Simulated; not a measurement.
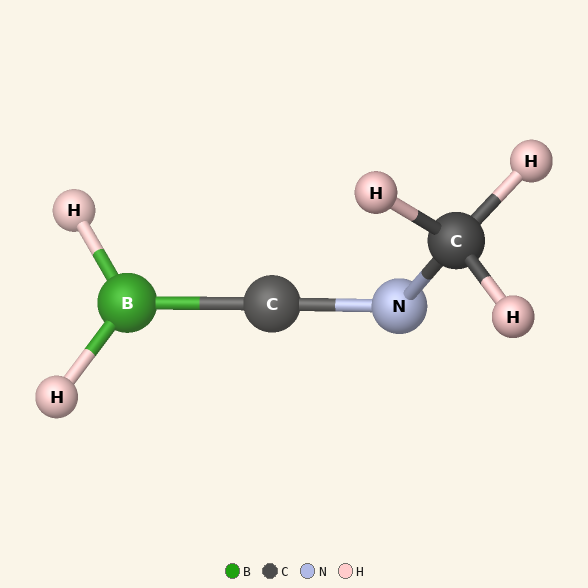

Rendered structure (ball-and-stick style). Every bond is drawn as one stick, whatever its order.

State: charge −1, singlet. The computed structure is the end point of a PBE-D4/def2-SVPD optimisation. No frequency run is at hand to confirm it as a minimum.

Description:

The species is C₂H₅BN⁻. This geometry has Cs symmetry. Coordination: 1 B trigonal planar; 1 C linear; 1 N bent; 1 C tetrahedral.

Time and hardware: the run behind this (9 atoms in its input) took 69 s of wall time on 2 threads of Arm Neoverse V1. The host was shared, so the time is rough. The program was a development build.
